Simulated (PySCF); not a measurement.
C4H9Al: geometry relaxation

- system: C4H9Al, SMILES [CH3][AlH][CH]1CC1
- method: PBE0-D3(BJ)/def2-SVP geometry optimisation, gas phase (PySCF 2.14.0)

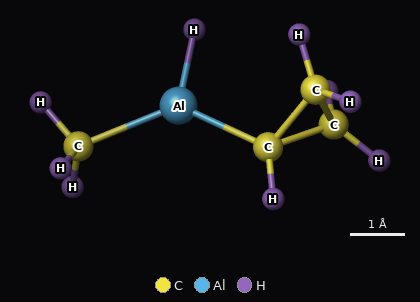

The starting structure (ball-and-stick view, seen at a tilt). Sticks mark near contacts.

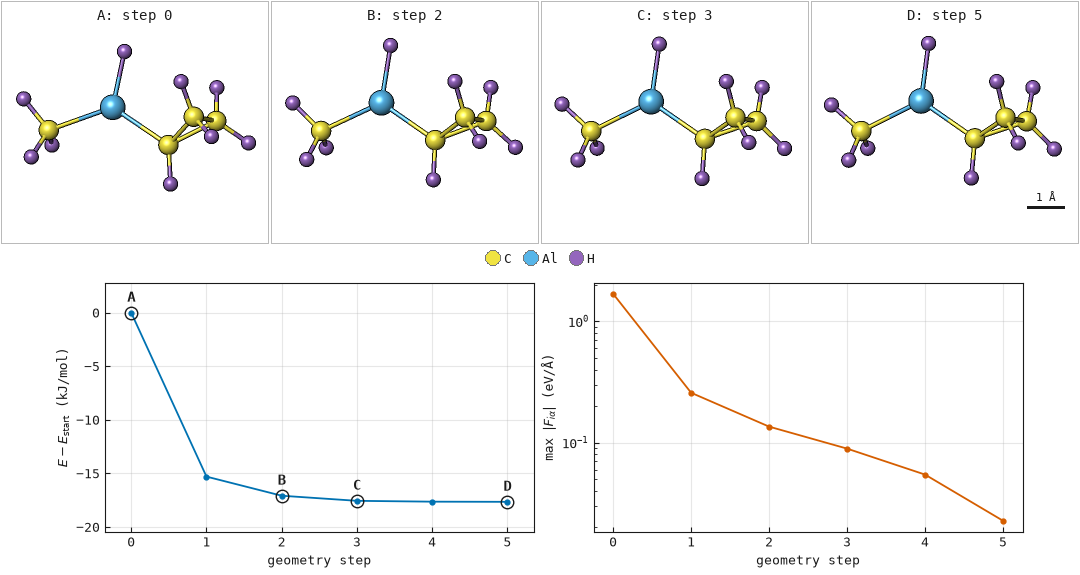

Frames of the relaxation (ball-and-stick view, seen at a tilt) above the curves, on which the letters mark them (steps are counted from 0).

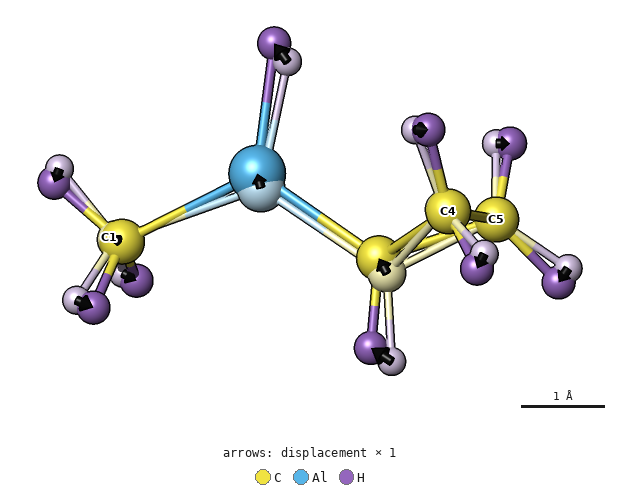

Start (faint) and end (solid) with the displacements as black arrows, at true length (ball-and-stick view, seen at a tilt). The two geometries are laid on each other by the best rigid fit. The atom that moves furthest after the best rigid fit is H10 (0.32 Å). By element the largest moves are H 0.32 Å, C 0.22 Å, Al 0.18 Å. Among the contacts that change: C1–Al2 2.017 → 1.958 Å, Al2–C3 1.995 → 1.940 Å, C3–C4 1.483 → 1.523 Å, C1–H7 1.075 → 1.105 Å. Among the angles that change: Al2–C3–C4 110.7° → 119.8°, Al2–C3–H10 126.3° → 118.3°, Al2–C3–C5 111.9° → 119.8°. Over 5 geometry steps the energy falls by 17.6 kJ/mol. Largest force component: 1.7 eV/Å at the start, 0.023 eV/Å at the end. (Atoms are counted from 1 in the order of the input.)

The input and output of the run follow.

**The input**
```
{"job": {"xc": "PBE0", "basis": "def2-SVP", "d3": "d3bj", "grid": 1, "shake": 0.01, "kind": "geom"}, "charge": 0, "multiplicity": 1}
C      2.825360    -0.237050     0.061100
Al     0.904110     0.357200     0.210240
C     -0.780000    -0.568040    -0.327980
C     -1.813660     0.417490    -0.727950
C     -1.919640    -0.240990     0.597260
H      3.481070     0.640680     0.207150
H      3.097790    -0.973480     0.794670
H      3.059120    -0.631080    -0.930620
H      0.569370     1.749420     0.855590
H     -0.854620    -1.543890    -0.787430
H     -1.599730     1.467460    -0.733190
H     -2.549240     0.127610    -1.481410
H     -1.736230     0.401290     1.460920
H     -2.690850    -0.981670     0.793890
```

The first line tells a small driver script what to run in PySCF; the rest is the geometry in Å.

Launch command:
```bash
OMP_NUM_THREADS=1 python <driver script> task.json out
```

**The program's output**
```
step   0  E = -399.73883063  max force = 0.032714
step   1  E = -399.74465471  max force = 0.005005
step   2  E = -399.74533434  max force = 0.002633
step   3  E = -399.74551558  max force = 0.001735
step   4  E = -399.74554544  max force = 0.001060
step   5  E = -399.74555127  max force = 0.000441
optimisation converged
```

**Trajectory as extended XYZ (Å, eV, eV/Å), 6 frames, from step=0 to step=5**
```
14
Properties=species:S:1:pos:R:3:forces:R:3 step=0 energy=-10877.44763
C     2.8254   -0.2371    0.0611   -0.8995   1.2694  -0.4617
Al    0.9041    0.3572    0.2102    0.2580  -1.0164  -0.3113
C    -0.7800   -0.5680   -0.3280    1.6822   0.2365   0.5908
C    -1.8137    0.4175   -0.7279   -1.3309  -0.4211  -0.3420
C    -1.9196   -0.2410    0.5973   -0.1462   0.3956   0.4042
H     3.4811    0.6407    0.2072   -0.0523  -0.0669   0.0767
H     3.0978   -0.9735    0.7947    0.2129  -0.7324   0.6551
H     3.0591   -0.6311   -0.9306    0.0189  -0.2661  -0.2790
H     0.5694    1.7494    0.8556   -0.0475   0.3460   0.1417
H    -0.8546   -1.5439   -0.7874    0.1095  -0.3949  -0.2930
H    -1.5997    1.4675   -0.7332    0.2751   0.8786  -0.0716
H    -2.5492    0.1276   -1.4814    0.0003  -0.0270  -0.1497
H    -1.7362    0.4013    1.4609    0.0885   0.0197   0.2092
H    -2.6909   -0.9817    0.7939   -0.1689  -0.2209  -0.1694
14
Properties=species:S:1:pos:R:3:forces:R:3 step=1 energy=-10877.60611
C     2.7709   -0.2784    0.0309   -0.1562   0.0879   0.0423
Al    0.9361    0.4140    0.2422    0.0474  -0.2569  -0.0682
C    -0.7140   -0.4849   -0.2845    0.2238   0.0360   0.1035
C    -1.8389    0.4339   -0.7249   -0.2574   0.0518   0.0286
C    -1.9196   -0.2208    0.6049   -0.0342   0.1359   0.1074
H     3.5021    0.5313    0.1676    0.0846   0.0604   0.0494
H     3.0120   -1.0604    0.7762   -0.0630   0.0440  -0.0960
H     2.9500   -0.7088   -0.9680   -0.0491  -0.0879   0.0123
H     0.6652    1.8391    0.9093    0.0363   0.0348   0.0179
H    -0.7205   -1.4756   -0.7576    0.0388   0.0877  -0.0133
H    -1.6787    1.5191   -0.7465    0.0621  -0.0553  -0.0471
H    -2.5250    0.0813   -1.4978    0.0209  -0.0371  -0.1214
H    -1.7982    0.4175    1.4870    0.0316  -0.0244   0.0446
H    -2.6486   -1.0213    0.7538    0.0143  -0.0772  -0.0599
14
Properties=species:S:1:pos:R:3:forces:R:3 step=2 energy=-10877.62460
C     2.7466   -0.2837    0.0254    0.0519   0.1354  -0.0079
Al    0.9503    0.4560    0.2673   -0.0468  -0.0725  -0.0295
C    -0.6886   -0.4393   -0.2631   -0.0376  -0.0075   0.0338
C    -1.8501    0.4248   -0.7301   -0.0808   0.0502   0.0375
C    -1.9221   -0.2223    0.6044   -0.0142   0.0633   0.0395
H     3.5158    0.4955    0.1577    0.0172  -0.0496   0.0036
H     2.9611   -1.0798    0.7592   -0.0181  -0.0158   0.0002
H     2.8861   -0.7264   -0.9750   -0.0245  -0.0299   0.0100
H     0.7158    1.8853    0.9449    0.0329   0.0041   0.0091
H    -0.6585   -1.4257   -0.7389    0.0529  -0.0293  -0.0143
H    -1.7159    1.5119   -0.7672   -0.0134  -0.0083  -0.0239
H    -2.4971    0.0346   -1.5219    0.0500  -0.0026  -0.0208
H    -1.8360    0.4139    1.4930   -0.0042  -0.0066  -0.0149
H    -2.6147   -1.0589    0.7369    0.0347  -0.0309  -0.0223
14
Properties=species:S:1:pos:R:3:forces:R:3 step=3 energy=-10877.62953
C     2.7397   -0.2853    0.0222    0.0511   0.0678  -0.0170
Al    0.9601    0.4834    0.2814   -0.0407   0.0170  -0.0034
C    -0.6780   -0.4091   -0.2473   -0.0892   0.0247   0.0123
C    -1.8599    0.4221   -0.7319    0.0000  -0.0065   0.0060
C    -1.9298   -0.2231    0.6027    0.0057  -0.0261  -0.0121
H     3.5384    0.4644    0.1472   -0.0020  -0.0385  -0.0101
H     2.9329   -1.0904    0.7517   -0.0057  -0.0230   0.0272
H     2.8498   -0.7395   -0.9768   -0.0028  -0.0031  -0.0026
H     0.7574    1.9150    0.9659    0.0189  -0.0059   0.0052
H    -0.6197   -1.3952   -0.7233    0.0284  -0.0195  -0.0025
H    -1.7607    1.5120   -0.7775    0.0158   0.0030   0.0034
H    -2.4721    0.0059   -1.5378    0.0103   0.0005   0.0023
H    -1.8758    0.4132    1.4932    0.0035   0.0045  -0.0146
H    -2.5900   -1.0875    0.7228    0.0067   0.0049   0.0059
14
Properties=species:S:1:pos:R:3:forces:R:3 step=4 energy=-10877.63035
C     2.7351   -0.2849    0.0198    0.0092   0.0191  -0.0049
Al    0.9617    0.5000    0.2880   -0.0072  -0.0027  -0.0058
C    -0.6747   -0.3986   -0.2394   -0.0545   0.0044   0.0114
C    -1.8617    0.4198   -0.7326    0.0310  -0.0030  -0.0172
C    -1.9341   -0.2259    0.6012    0.0198  -0.0221  -0.0111
H     3.5489    0.4477    0.1386    0.0061  -0.0097  -0.0055
H     2.9167   -1.0935    0.7499   -0.0063  -0.0037   0.0123
H     2.8304   -0.7452   -0.9781    0.0004   0.0019  -0.0020
H     0.7748    1.9320    0.9759    0.0051  -0.0063   0.0012
H    -0.6016   -1.3848   -0.7146    0.0176  -0.0023   0.0055
H    -1.7669    1.5101   -0.7793   -0.0110   0.0037   0.0077
H    -2.4601   -0.0029   -1.5452   -0.0041   0.0054   0.0041
H    -1.8923    0.4113    1.4912   -0.0010   0.0062  -0.0017
H    -2.5834   -1.0989    0.7172   -0.0051   0.0090   0.0058
14
Properties=species:S:1:pos:R:3:forces:R:3 step=5 energy=-10877.63050
C     2.7351   -0.2849    0.0191   -0.0028  -0.0014  -0.0050
Al    0.9622    0.5020    0.2883    0.0045   0.0008  -0.0010
C    -0.6749   -0.3971   -0.2371   -0.0227   0.0047   0.0100
C    -1.8613    0.4200   -0.7332    0.0177  -0.0060  -0.0187
C    -1.9357   -0.2261    0.6005    0.0129  -0.0109  -0.0021
H     3.5536    0.4426    0.1356    0.0012  -0.0004  -0.0012
H     2.9122   -1.0934    0.7511   -0.0034   0.0024   0.0022
H     2.8272   -0.7478   -0.9780    0.0022  -0.0013   0.0009
H     0.7802    1.9334    0.9775   -0.0011  -0.0002   0.0023
H    -0.5974   -1.3835   -0.7113    0.0055   0.0013   0.0011
H    -1.7696    1.5107   -0.7784   -0.0025   0.0012   0.0052
H    -2.4577   -0.0029   -1.5470   -0.0053   0.0026   0.0019
H    -1.8968    0.4123    1.4897    0.0003   0.0023   0.0008
H    -2.5846   -1.0994    0.7159   -0.0064   0.0047   0.0036
```

**Results in brief**

- outcome: converged
- total energy: −399.745551 hartree
- dipole moment: 0.84 D
- point group: C1
- hardware: 1 CPU thread, shared host
- wall time: 32 s
- peak memory: 0.52 GiB

Hardware used: one thread of Intel Xeon Platinum 8488C. The machine was shared with other jobs.
